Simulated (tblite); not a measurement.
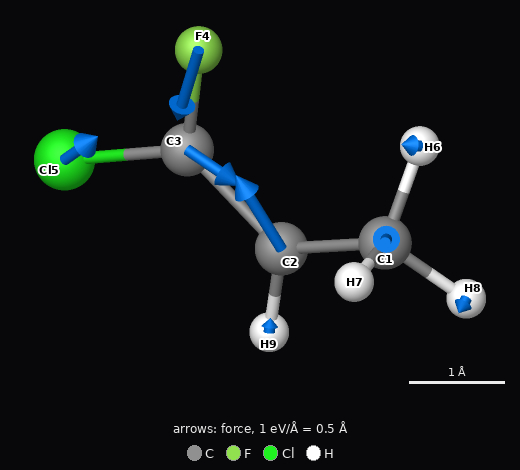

Starting geometry of C3H4ClF (charge +1, multiplicity 2) with the computed forces as blue arrows. Style: ball-and-stick. Shown at a tilt.

These are results of tblite, GFN2-xTB geometry optimisation, gas phase, not measurements. 

Question: Is this structure relaxed? If not, where do the atoms go?

Answer: It isn't relaxed: the largest force vector, on F4, is 2.17 eV/Å. The final displacements have little in common with the starting forces (cosine between the two patterns 0.17). H7 moves most after the best rigid fit: 0.47 Å. Largest moves by element: H 0.47 Å, F 0.37 Å, C 0.14 Å, Cl 0.06 Å. Near-neighbour distances that change, for instance: C2–C3 1.441 → 1.383 Å, C3–F4 1.357 → 1.311 Å, C3–Cl5 1.703 → 1.672 Å, C1–C2 1.470 → 1.445 Å. Bond angles that change, for instance: H7–C1–H8 108.0° → 100.6°, F4–C3–Cl5 121.5° → 115.2°, C2–C3–Cl5 120.6° → 125.3°. Among other motions, groups turn about C1–C2 by about 35°. Over 54 geometry steps the energy falls by 6.10 kcal/mol.

Time and hardware: the GFN2-xTB geometry optimisation behind this (9 atoms in its input) took 0.21 s on one thread of Arm Neoverse V1, with a peak memory of 0.17 GiB. The host was shared with other jobs, which can slow a run.
